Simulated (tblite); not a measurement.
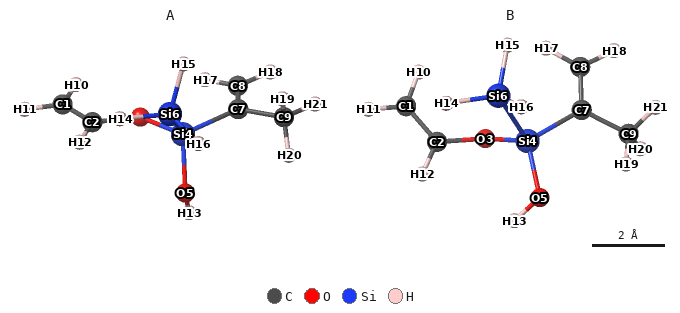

Two geometries of C5H12O2Si2, drawn at one scale. One is the start of a relaxation, the other its converged end. The picture is a ball-and-stick view, seen at a tilt.

The calculation used GFN2-xTB geometry optimisation, gas phase in tblite 0.8.0. 

**Which one is relaxed?**

Structure A is the relaxed one. The atom that moves furthest after the best rigid fit is H19 (1.93 Å). By element the largest moves are H 1.93 Å, C 0.89 Å, Si 0.86 Å, O 0.69 Å. Near-neighbour distances that change, for instance: O3–Si4 1.753 → 1.645 Å, Si4–Si6 2.225 → 2.300 Å, Si4–O5 1.689 → 1.640 Å, Si4–C7 1.846 → 1.891 Å. Among the angles between lasting bonds that change: Si6–Si4–C7 106.5° → 117.6°, O5–Si4–Si6 112.4° → 101.7°, C2–O3–Si4 119.9° → 130.1°. Among other motions, groups turn about Si4–O5 by about 80°, C2–O3 by about 60°, Si4–C7 by about 55°. After 266 geometry steps the energy has fallen by 71.7 kJ/mol.

The GFN2-xTB geometry optimisation behind this (21 atoms in its input) took 2.7 s of wall time on one thread of Arm Neoverse V1, with a peak memory of 0.18 GiB. The host was shared with other jobs.
